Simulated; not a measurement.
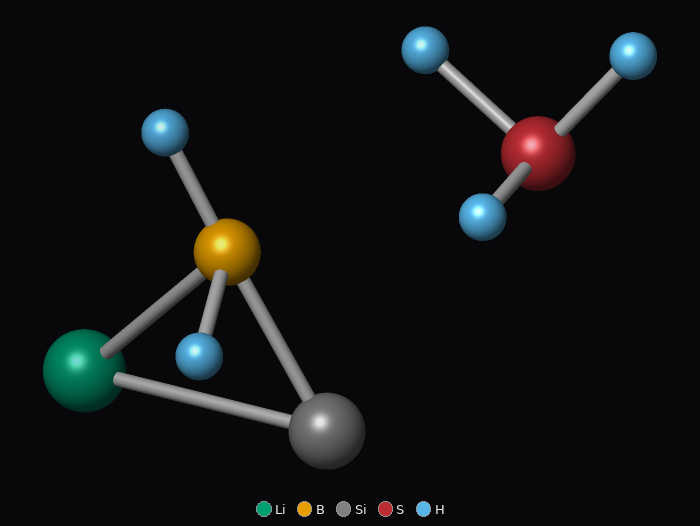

The species has charge +1 and is a spin singlet. Computed geometry: PBE0-D4/def2-TZVP optimisation. No frequency run is at hand to confirm it as a minimum. Properties computed with RKS PBE0-D4/def2-TZVPP.

What is the LUMO energy (Kohn–Sham orbital)?

Answer. −5.16 eV.

Estimate the dispersion correction.

Answer. −15.0 kJ/mol.

Estimate the HOMO energy (Kohn–Sham orbital).

Answer. −9.85 eV.

The PBE0-D4/def2-TZVPP run behind this (9 atoms in its input) took 3.1 s of wall time on 2 threads of Arm Neoverse V2. The host was shared with other jobs. The program was a development build.
